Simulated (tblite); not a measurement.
Run report: C$_{5}$H$_{6}$OSe, geometry relaxation (part 1 of 4)

- system: C$_{5}$H$_{6}$OSe, SMILES C[Se]c1ccco1
- method: GFN2-xTB geometry optimisation, gas phase (tblite 0.8.0)

It belongs to a series of runs on one base structure; here: H replaced by SeCH3.

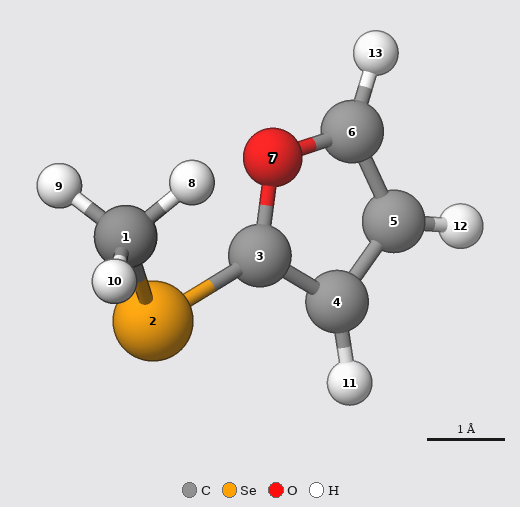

Fig. 1: The input geometry (ball-and-stick view, seen at a tilt; atoms are numbered from 1 in the order of the input). Bond lengths as drawn: C–C 1.38 to 1.39 Å, C–H 1.08 to 1.12 Å, C–O 1.30 to 1.32 Å and C–Se 1.91 to 1.96 Å.

Input file
```
{"job": {"kind": "relax", "xc": "GFN2-xTB", "basis": "xTB"}, "charge": 0, "multiplicity": 1}
C      2.818300     0.079900     0.055200
Se     1.487200    -1.331100    -0.202100
C     -0.233300    -0.517700    -0.038800
C     -1.401700    -0.852000    -0.719200
C     -2.351400     0.029100    -0.242100
C     -1.747000     0.868800     0.664000
O     -0.485400     0.489400     0.736200
H      2.255300     1.048800    -0.028300
H      3.132000     0.045200     1.133800
H      3.647200     0.018600    -0.645500
H     -1.561800    -1.652900    -1.443700
H     -3.393000     0.086000    -0.530900
H     -2.170700     1.688300     1.243800
```

The first line tells a small driver script what to run in tblite; the rest is the geometry in Å.

Command:
```bash
OMP_NUM_THREADS=1 python <driver script> task.json out
```

Log
```
step      E/eV     max force
  0    -570.45905    3.440
  1    -570.68074    0.773
  2    -570.70795    0.624
  3    -570.73631    0.417
  4    -570.74923    0.385
  5    -570.75864    0.228
  6    -570.76312    0.172
  7    -570.76777    0.219
  8    -570.77269    0.211
  9    -570.77658    0.158
 10    -570.77908    0.115
 11    -570.78091    0.113
 12    -570.78276    0.134
 13    -570.78472    0.127
 14    -570.78676    0.133
 15    -570.78893    0.159
 16    -570.79148    0.159
 17    -570.79467    0.226
 18    -570.79815    0.210
 19    -570.80084    0.114
 20    -570.80245    0.109
 21    -570.80360    0.088
 22    -570.80485    0.113
 23    -570.80635    0.108
 24    -570.80796    0.130
 25    -570.80950    0.137
 26    -570.81103    0.124
 27    -570.81272    0.129
 28    -570.81455    0.121
 29    -570.81628    0.135
 30    -570.81788    0.141
 31    -570.81947    0.097
 32    -570.82100    0.116
 33    -570.82210    0.079
 34    -570.82263    0.051
 35    -570.82287    0.038
 36    -570.82307    0.037
 37    -570.82337    0.046
 38    -570.82372    0.069
 39    -570.82411    0.087
 40    -570.82457    0.090
 41    -570.82525    0.077
 42    -570.82628    0.099
 43    -570.82767    0.105
 44    -570.82924    0.143
 45    -570.83084    0.162
 46    -570.83254    0.153
 47    -570.83472    0.135
 48    -570.83707    0.118
 49    -570.83756    0.160
 50    -570.83920    0.197
 51    -570.84125    0.101
 52    -570.84320    0.082
 53    -570.84707    0.145
 54    -570.85075    0.215
 55    -570.85424    0.214
 56    -570.85523    0.097
 57    -570.85760    0.085
 58    -570.85821    0.089
 59    -570.85905    0.083
 60    -570.85966    0.058
 61    -570.86036    0.063
 62    -570.86098    0.059
 63    -570.86149    0.049
 64    -570.86184    0.040
 65    -570.86209    0.033
 66    -570.86219    0.021
 67    -570.86222    0.010
```

Trajectory as extended XYZ (Å, eV, eV/Å), 61 of the 68 frames kept, from step=0 to step=67
```
13
Properties=species:S:1:pos:R:3:forces:R:3 step=0 energy=-570.45905
C     2.8183    0.0799    0.0552   -0.8600   1.3350   1.3980
Se    1.4872   -1.3311   -0.2021   -0.1170  -0.3620  -0.1140
C    -0.2333   -0.5177   -0.0388   -0.5800  -1.1500  -1.7050
C    -1.4017   -0.8520   -0.7192    0.8900  -1.0670  -0.4410
C    -2.3514    0.0291   -0.2421   -1.5940   0.8930   0.2240
C    -1.7470    0.8688    0.6640   -1.2150  -0.4090  -0.6910
O    -0.4854    0.4894    0.7362    1.8620   1.8280   2.2420
H     2.2553    1.0488   -0.0283    0.6090  -0.7450  -0.2760
H     3.1320    0.0452    1.1338    0.1000  -0.1450  -1.0370
H     3.6472    0.0186   -0.6455   -0.2410  -0.1130   0.1600
H    -1.5618   -1.6529   -1.4437    0.2460   0.4840   0.4530
H    -3.3930    0.0860   -0.5309    0.2890  -0.0990   0.0260
H    -2.1707    1.6883    1.2438    0.6110  -0.4500  -0.2400
13
Properties=species:S:1:pos:R:3:forces:R:3 step=1 energy=-570.68074
C     2.8060    0.0990    0.0752   -0.1920   0.3390   0.2630
Se    1.4855   -1.3363   -0.2037   -0.0790  -0.2260  -0.0860
C    -0.2415   -0.5342   -0.0632    0.1010   0.4590  -0.0050
C    -1.3890   -0.8673   -0.7255   -0.3690   0.4110   0.3700
C    -2.3742    0.0419   -0.2389    0.4760  -0.2030  -0.0400
C    -1.7643    0.8629    0.6541    0.2050  -0.2120  -0.0710
O    -0.4588    0.5155    0.7682    0.1050  -0.0600   0.0110
H     2.2639    1.0382   -0.0323    0.1440  -0.0030  -0.2400
H     3.1334    0.0432    1.1190    0.1940  -0.0990  -0.3140
H     3.6437    0.0170   -0.6432   -0.6090  -0.0510   0.4730
H    -1.5583   -1.6460   -1.4372    0.1610  -0.0580  -0.0340
H    -3.3889    0.0846   -0.5306   -0.5160  -0.0270  -0.1720
H    -2.1619    1.6819    1.2403    0.3780  -0.2710  -0.1550
13
Properties=species:S:1:pos:R:3:forces:R:3 step=2 energy=-570.70795
C     2.8023    0.1053    0.0806   -0.1910   0.0320   0.0720
Se    1.4842   -1.3399   -0.2050   -0.0840  -0.1140  -0.0590
C    -0.2408   -0.5290   -0.0652    0.1660   0.3780   0.0340
C    -1.3931   -0.8627   -0.7208   -0.0590   0.0010   0.0630
C    -2.3694    0.0401   -0.2392   -0.2720  -0.0590  -0.1340
C    -1.7629    0.8595    0.6523    0.3490  -0.0520   0.1090
O    -0.4551    0.5168    0.7710    0.0010  -0.0970  -0.0890
H     2.2667    1.0373   -0.0360    0.0020   0.2050  -0.2160
H     3.1363    0.0416    1.1133    0.2080  -0.0780  -0.0750
H     3.6348    0.0161   -0.6363   -0.4990  -0.0510   0.3710
H    -1.5557   -1.6462   -1.4372    0.1710   0.0750   0.0840
H    -3.3959    0.0841   -0.5330   -0.1100  -0.0380  -0.0490
H    -2.1559    1.6775    1.2379    0.3170  -0.2020  -0.1120
13
Properties=species:S:1:pos:R:3:forces:R:3 step=3 energy=-570.73631
C     2.7935    0.1128    0.0882   -0.3260  -0.2580  -0.0380
Se    1.4810   -1.3462   -0.2078   -0.0760   0.0580  -0.0050
C    -0.2365   -0.5162   -0.0677    0.0420   0.0260  -0.1280
C    -1.3973   -0.8598   -0.7157    0.2350  -0.0880  -0.0300
C    -2.3736    0.0379   -0.2427   -0.1750   0.1670   0.1250
C    -1.7539    0.8548    0.6529    0.0660  -0.1940  -0.1050
O    -0.4503    0.5172    0.7732   -0.0160  -0.0400  -0.1130
H     2.2697    1.0410   -0.0449   -0.1420   0.3650  -0.1430
H     3.1441    0.0381    1.1057    0.1710  -0.0340   0.2140
H     3.6144    0.0140   -0.6210   -0.1830  -0.0790   0.0670
H    -1.5490   -1.6441   -1.4346    0.1630   0.0820   0.0910
H    -3.4042    0.0826   -0.5362    0.0450  -0.0280   0.0150
H    -2.1421    1.6683    1.2327    0.1960   0.0220   0.0510
13
Properties=species:S:1:pos:R:3:forces:R:3 step=4 energy=-570.74923
C     2.7829    0.1129    0.0922   -0.3420  -0.1750   0.0290
Se    1.4779   -1.3486   -0.2093   -0.0750   0.1000   0.0150
C    -0.2340   -0.5094   -0.0718    0.0680  -0.1360  -0.1500
C    -1.3960   -0.8587   -0.7126    0.1760  -0.0640  -0.0890
C    -2.3763    0.0395   -0.2415   -0.1620  -0.0260  -0.0210
C    -1.7491    0.8482    0.6503   -0.0390   0.1000   0.1060
O    -0.4475    0.5171    0.7729    0.0150  -0.0160  -0.1210
H     2.2690    1.0488   -0.0520   -0.1230   0.2430  -0.0600
H     3.1511    0.0357    1.1050    0.0610   0.0040   0.1980
H     3.6006    0.0115   -0.6119   -0.0380  -0.1030  -0.0930
H    -1.5427   -1.6419   -1.4320    0.1460   0.0530   0.0620
H    -3.4090    0.0814   -0.5380    0.1490  -0.0170   0.0640
H    -2.1315    1.6639    1.2310    0.1640   0.0380   0.0630
13
Properties=species:S:1:pos:R:3:forces:R:3 step=6 energy=-570.76312
C     2.7587    0.1102    0.0996    0.0040   0.0890   0.0340
Se    1.4713   -1.3480   -0.2104   -0.0240   0.0200   0.0180
C    -0.2280   -0.5066   -0.0815   -0.0450  -0.0740  -0.0500
C    -1.3914   -0.8574   -0.7128    0.0170   0.0470  -0.0620
C    -2.3791    0.0383   -0.2404    0.0930  -0.0910  -0.0080
C    -1.7460    0.8438    0.6506   -0.0140   0.0830   0.0620
O    -0.4432    0.5162    0.7668    0.0360   0.0120  -0.0920
H     2.2644    1.0641   -0.0613   -0.0450  -0.0490   0.0700
H     3.1587    0.0338    1.1095   -0.1620   0.0590   0.0010
H     3.5816    0.0036   -0.6053   -0.1210  -0.0950  -0.0580
H    -1.5291   -1.6389   -1.4280    0.0790  -0.0800  -0.0770
H    -3.4097    0.0793   -0.5375    0.1020  -0.0200   0.0610
H    -2.1126    1.6622    1.2331    0.0800   0.0990   0.1010
13
Properties=species:S:1:pos:R:3:forces:R:3 step=7 energy=-570.76777
C     2.7504    0.1105    0.1025    0.1030   0.1400   0.0120
Se    1.4683   -1.3465   -0.2101    0.0110  -0.0380   0.0130
C    -0.2270   -0.5086   -0.0860   -0.0260   0.0440   0.0310
C    -1.3889   -0.8565   -0.7157   -0.0750   0.0050  -0.0810
C    -2.3774    0.0361   -0.2394    0.1280  -0.0310   0.0270
C    -1.7458    0.8440    0.6517    0.0490   0.0470   0.0250
O    -0.4413    0.5160    0.7614    0.0460   0.0250  -0.0420
H     2.2609    1.0685   -0.0621   -0.0250  -0.1120   0.0900
H     3.1565    0.0350    1.1122   -0.2010   0.0670  -0.0540
H     3.5728   -0.0019   -0.6058   -0.1530  -0.0680  -0.0100
H    -1.5223   -1.6400   -1.4287    0.0460  -0.0910  -0.1010
H    -3.4060    0.0780   -0.5352    0.0240  -0.0280   0.0370
H    -2.1045    1.6657    1.2375    0.0730   0.0390   0.0520
13
Properties=species:S:1:pos:R:3:forces:R:3 step=8 energy=-570.77269
C     2.7429    0.1131    0.1057    0.1220   0.1040  -0.0210
Se    1.4652   -1.3454   -0.2093    0.0470  -0.0760   0.0120
C    -0.2259   -0.5099   -0.0902   -0.0690   0.0990   0.0260
C    -1.3874   -0.8565   -0.7215   -0.0390   0.0430   0.0230
C    -2.3737    0.0339   -0.2372    0.0690   0.0050   0.0000
C    -1.7447    0.8449    0.6532    0.1330   0.0330   0.0100
O    -0.4383    0.5164    0.7545    0.0580   0.0420   0.0270
H     2.2562    1.0717   -0.0612   -0.0310  -0.1080   0.0860
H     3.1499    0.0378    1.1147   -0.1920   0.0690  -0.0550
H     3.5602   -0.0095   -0.6070   -0.1270  -0.0280   0.0160
H    -1.5136   -1.6425   -1.4311   -0.0010  -0.1070  -0.1320
H    -3.4011    0.0759   -0.5319   -0.0380  -0.0300   0.0230
H    -2.0942    1.6705    1.2436    0.0680  -0.0460  -0.0160
13
Properties=species:S:1:pos:R:3:forces:R:3 step=9 energy=-570.77658
C     2.7377    0.1166    0.1081    0.0550   0.0160  -0.0430
Se    1.4633   -1.3457   -0.2085    0.0480  -0.0760   0.0160
C    -0.2263   -0.5097   -0.0940    0.0140   0.1100   0.0360
C    -1.3860   -0.8559   -0.7260   -0.0500  -0.0250   0.0090
C    -2.3701    0.0324   -0.2354    0.0200   0.0670   0.0090
C    -1.7413    0.8461    0.6544    0.1320   0.0070  -0.0290
O    -0.4344    0.5177    0.7493    0.0690   0.0330   0.0590
H     2.2514    1.0730   -0.0590   -0.0530  -0.0580   0.0610
H     3.1411    0.0415    1.1164   -0.1450   0.0630  -0.0100
H     3.5475   -0.0165   -0.6080   -0.0470   0.0110   0.0050
H    -1.5060   -1.6465   -1.4354   -0.0250  -0.0280  -0.0730
H    -3.3973    0.0736   -0.5284   -0.0740  -0.0250   0.0190
H    -2.0839    1.6738    1.2486    0.0550  -0.0950  -0.0600
13
Properties=species:S:1:pos:R:3:forces:R:3 step=10 energy=-570.77908
C     2.7349    0.1190    0.1090   -0.0280  -0.0550  -0.0420
Se    1.4629   -1.3471   -0.2075    0.0290  -0.0540   0.0210
C    -0.2259   -0.5079   -0.0959    0.0270   0.0410  -0.0160
C    -1.3861   -0.8563   -0.7290    0.0220  -0.0050   0.0590
C    -2.3675    0.0327   -0.2340   -0.0250   0.0630  -0.0170
C    -1.7370    0.8471    0.6547    0.1040  -0.0100  -0.0480
O    -0.4305    0.5192    0.7470    0.0630   0.0100   0.0470
H     2.2471    1.0729   -0.0565   -0.0740  -0.0090   0.0300
H     3.1327    0.0450    1.1174   -0.0930   0.0510   0.0340
H     3.5387   -0.0208   -0.6088    0.0310   0.0370  -0.0170
H    -1.5016   -1.6492   -1.4392   -0.0380   0.0280  -0.0250
H    -3.3960    0.0717   -0.5257   -0.0530  -0.0120   0.0330
H    -2.0762    1.6742    1.2508    0.0350  -0.0840  -0.0590
13
Properties=species:S:1:pos:R:3:forces:R:3 step=11 energy=-570.78091
C     2.7326    0.1198    0.1089   -0.0790  -0.0760  -0.0270
Se    1.4631   -1.3492   -0.2065    0.0030  -0.0360   0.0220
C    -0.2252   -0.5061   -0.0976    0.0730  -0.0190  -0.0320
C    -1.3858   -0.8564   -0.7297    0.0330  -0.0210   0.0350
C    -2.3661    0.0339   -0.2336   -0.0210   0.0440  -0.0230
C    -1.7321    0.8477    0.6539    0.0450  -0.0100  -0.0510
O    -0.4265    0.5204    0.7465    0.0500  -0.0210   0.0070
H     2.2429    1.0724   -0.0542   -0.0830   0.0080   0.0010
H     3.1252    0.0484    1.1185   -0.0540   0.0360   0.0490
H     3.5335   -0.0229   -0.6097    0.0720   0.0540  -0.0210
H    -1.4994   -1.6505   -1.4423   -0.0360   0.0900   0.0340
H    -3.3962    0.0701   -0.5232   -0.0200   0.0010   0.0460
H    -2.0704    1.6729    1.2511    0.0170  -0.0490  -0.0400
13
Properties=species:S:1:pos:R:3:forces:R:3 step=12 energy=-570.78276
C     2.7292    0.1194    0.1082   -0.0910  -0.0600  -0.0040
Se    1.4635   -1.3522   -0.2050   -0.0140  -0.0300   0.0170
C    -0.2230   -0.5045   -0.0996    0.0680  -0.0770  -0.0500
C    -1.3851   -0.8567   -0.7296    0.0550   0.0020   0.0290
C    -2.3646    0.0358   -0.2337   -0.0010   0.0020  -0.0310
C    -1.7264    0.8481    0.6522   -0.0030  -0.0090  -0.0400
O    -0.4217    0.5210    0.7460    0.0270  -0.0440  -0.0400
H     2.2372    1.0716   -0.0517   -0.0810  -0.0010  -0.0290
H     3.1164    0.0525    1.1204   -0.0230   0.0170   0.0350
H     3.5297   -0.0238   -0.6108    0.0750   0.0700   0.0020
H    -1.4981   -1.6500   -1.4448   -0.0330   0.1130   0.0630
H    -3.3970    0.0687   -0.5198    0.0240   0.0160   0.0570
H    -2.0645    1.6706    1.2506   -0.0010   0.0010  -0.0110
13
Properties=species:S:1:pos:R:3:forces:R:3 step=13 energy=-570.78472
C     2.7241    0.1180    0.1074   -0.0680  -0.0160   0.0190
Se    1.4638   -1.3563   -0.2031   -0.0160  -0.0370   0.0070
C    -0.2195   -0.5040   -0.1027    0.0540  -0.1000  -0.0370
C    -1.3835   -0.8568   -0.7288    0.0400   0.0120  -0.0060
C    -2.3626    0.0377   -0.2344    0.0320  -0.0320  -0.0190
C    -1.7200    0.8484    0.6496   -0.0370   0.0010  -0.0150
O    -0.4159    0.5208    0.7445    0.0030  -0.0510  -0.0760
H     2.2293    1.0704   -0.0496   -0.0720  -0.0300  -0.0580
H     3.1061    0.0574    1.1229   -0.0010  -0.0040   0.0010
H     3.5268   -0.0233   -0.6117    0.0470   0.0840   0.0480
H    -1.4975   -1.6475   -1.4465   -0.0310   0.1030   0.0670
H    -3.3974    0.0674   -0.5150    0.0600   0.0270   0.0570
H    -2.0581    1.6682    1.2498   -0.0110   0.0430   0.0120
13
Properties=species:S:1:pos:R:3:forces:R:3 step=15 energy=-570.78893
C     2.7100    0.1152    0.1067    0.0150   0.0620   0.0400
Se    1.4642   -1.3681   -0.1987    0.0310  -0.0580  -0.0160
C    -0.2099   -0.5077   -0.1109   -0.0300  -0.0470   0.0200
C    -1.3780   -0.8559   -0.7282   -0.0150   0.0240  -0.0580
C    -2.3558    0.0403   -0.2360    0.0610  -0.0390   0.0350
C    -1.7071    0.8493    0.6437   -0.0140   0.0150   0.0460
O    -0.4033    0.5179    0.7366   -0.0120  -0.0040  -0.0570
H     2.2073    1.0654   -0.0489   -0.0600  -0.0770  -0.0960
H     3.0833    0.0676    1.1278    0.0250  -0.0350  -0.0490
H     3.5210   -0.0172   -0.6094   -0.0290   0.0920   0.1260
H    -1.4978   -1.6379   -1.4480   -0.0410  -0.0340  -0.0310
H    -3.3946    0.0661   -0.5012    0.0730   0.0310   0.0210
H    -2.0438    1.6655    1.2488   -0.0020   0.0690   0.0170
13
Properties=species:S:1:pos:R:3:forces:R:3 step=16 energy=-570.79148
C     2.7011    0.1146    0.1074    0.0370   0.0640   0.0350
Se    1.4651   -1.3768   -0.1965    0.0570  -0.0460  -0.0250
C    -0.2046   -0.5118   -0.1157   -0.0640   0.0050   0.0450
C    -1.3747   -0.8549   -0.7295   -0.0420   0.0080  -0.0690
C    -2.3504    0.0409   -0.2361    0.0440  -0.0100   0.0640
C    -1.6998    0.8502    0.6413    0.0270   0.0150   0.0670
O    -0.3959    0.5159    0.7301    0.0040   0.0300  -0.0050
H     2.1920    1.0607   -0.0515   -0.0640  -0.0750  -0.0980
H     3.0704    0.0728    1.1299    0.0330  -0.0370  -0.0370
H     3.5172   -0.0107   -0.6045   -0.0410   0.0820   0.1270
H    -1.4991   -1.6324   -1.4493   -0.0490  -0.1180  -0.0950
H    -3.3905    0.0663   -0.4920    0.0450   0.0270  -0.0100
H    -2.0352    1.6659    1.2487    0.0140   0.0540   0.0020
13
Properties=species:S:1:pos:R:3:forces:R:3 step=17 energy=-570.79467
C     2.6901    0.1148    0.1091    0.0360   0.0390   0.0220
Se    1.4673   -1.3885   -0.1941    0.0670  -0.0080  -0.0330
C    -0.1989   -0.5172   -0.1210   -0.0770   0.0490   0.0540
C    -1.3710   -0.8538   -0.7326   -0.0590  -0.0240  -0.0650
C    -2.3431    0.0416   -0.2349    0.0100   0.0280   0.0790
C    -1.6903    0.8514    0.6395    0.0680   0.0080   0.0730
O    -0.3865    0.5139    0.7218    0.0300   0.0490   0.0570
H     2.1711    1.0534   -0.0568   -0.0710  -0.0550  -0.0870
H     3.0551    0.0786    1.1320    0.0360  -0.0260   0.0010
H     3.5121   -0.0008   -0.5961   -0.0260   0.0600   0.0940
H    -1.5018   -1.6276   -1.4526   -0.0520  -0.1740  -0.1340
H    -3.3844    0.0671   -0.4807    0.0020   0.0240  -0.0440
H    -2.0241    1.6676    1.2486    0.0360   0.0300  -0.0170
13
Properties=species:S:1:pos:R:3:forces:R:3 step=18 energy=-570.79815
C     2.6779    0.1155    0.1115    0.0160   0.0020   0.0090
Se    1.4709   -1.4017   -0.1921    0.0480   0.0520  -0.0400
C    -0.1937   -0.5231   -0.1262   -0.0630   0.0610   0.0330
C    -1.3679   -0.8531   -0.7374   -0.0570  -0.0550  -0.0360
C    -2.3347    0.0428   -0.2322   -0.0260   0.0500   0.0680
C    -1.6785    0.8531    0.6388    0.0860  -0.0080   0.0580
O    -0.3751    0.5123    0.7135    0.0500   0.0310   0.0980
H     2.1459    1.0441   -0.0647   -0.0700  -0.0300  -0.0600
H     3.0385    0.0846    1.1347    0.0290  -0.0040   0.0490
H     3.5064    0.0120   -0.5849    0.0110   0.0320   0.0350
H    -1.5061   -1.6251   -1.4585   -0.0450  -0.1680  -0.1180
H    -3.3771    0.0687   -0.4685   -0.0370   0.0260  -0.0690
H    -2.0110    1.6704    1.2483    0.0590   0.0090  -0.0290
13
Properties=species:S:1:pos:R:3:forces:R:3 step=19 energy=-570.80084
C     2.6686    0.1164    0.1138   -0.0010  -0.0190   0.0050
Se    1.4747   -1.4111   -0.1914    0.0100   0.0960  -0.0460
C    -0.1907   -0.5271   -0.1298   -0.0310   0.0320  -0.0040
C    -1.3664   -0.8536   -0.7418   -0.0410  -0.0630   0.0070
C    -2.3284    0.0444   -0.2289   -0.0390   0.0410   0.0320
C    -1.6679    0.8543    0.6395    0.0630  -0.0230   0.0300
O    -0.3652    0.5113    0.7086    0.0440  -0.0190   0.0890
H     2.1246    1.0356   -0.0725   -0.0550  -0.0130  -0.0270
H     3.0262    0.0891    1.1376    0.0100   0.0220   0.0730
H     3.5026    0.0232   -0.5750    0.0400   0.0090  -0.0150
H    -1.5107   -1.6259   -1.4651   -0.0270  -0.1000  -0.0470
H    -3.3718    0.0707   -0.4602   -0.0450   0.0350  -0.0710
H    -1.9998    1.6732    1.2475    0.0730   0.0030  -0.0260
13
Properties=species:S:1:pos:R:3:forces:R:3 step=20 energy=-570.80245
C     2.6644    0.1169    0.1153    0.0010  -0.0130   0.0100
Se    1.4769   -1.4139   -0.1921   -0.0180   0.0950  -0.0510
C    -0.1902   -0.5287   -0.1314   -0.0040  -0.0100  -0.0300
C    -1.3669   -0.8549   -0.7440   -0.0250  -0.0470   0.0370
C    -2.3258    0.0457   -0.2265   -0.0300   0.0130  -0.0020
C    -1.6617    0.8545    0.6408    0.0210  -0.0300   0.0070
O    -0.3597    0.5104    0.7079    0.0170  -0.0640   0.0470
H     2.1130    1.0306   -0.0774   -0.0330  -0.0070  -0.0020
H     3.0208    0.0915    1.1400   -0.0110   0.0380   0.0610
H     3.5017    0.0294   -0.5698    0.0440  -0.0020  -0.0300
H    -1.5139   -1.6286   -1.4693   -0.0110  -0.0250   0.0260
H    -3.3699    0.0727   -0.4576   -0.0260   0.0440  -0.0570
H    -1.9931    1.6749    1.2466    0.0750   0.0070  -0.0150
```

Timing: the GFN2-xTB geometry optimisation behind this (13 atoms in its input) took 0.29 s of wall time on one thread of Intel Xeon 6975P-C, with a peak memory of 0.18 GiB. The host was shared with other jobs.
